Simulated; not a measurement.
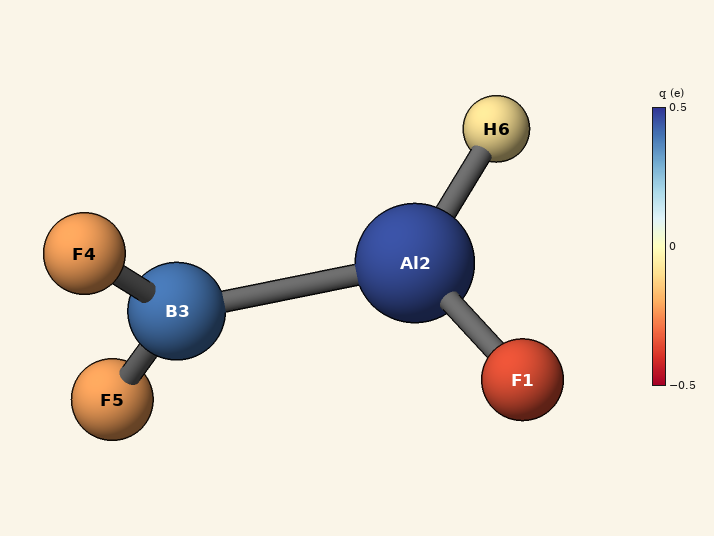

Atoms are coloured by their Mulliken charges. The geometry was computed by an optimisation with PBE0-D4/def2-TZVP. No frequency run is at hand to confirm it as a minimum. Properties computed with RKS PBE0-D4/def2-TZVP.

**Which atom carries the highest charge (most positive or least negative)?**

Al2 (0.46 e).

**And the lowest?**

F1 (−0.34 e).

List the Mulliken charges.

```csv
atom,value (e)
F1,−0.34
Al2,0.46
B3,0.39
F4,−0.21
F5,−0.21
H6,−0.08
```

Mulliken values depend strongly on the basis set and can even reverse the polarity of a bond.

The PBE0-D4/def2-TZVP run behind this (6 atoms in its input) took 66 s of wall time on 2 threads of Arm Neoverse V2. The host was shared with other jobs. The program was a development build.
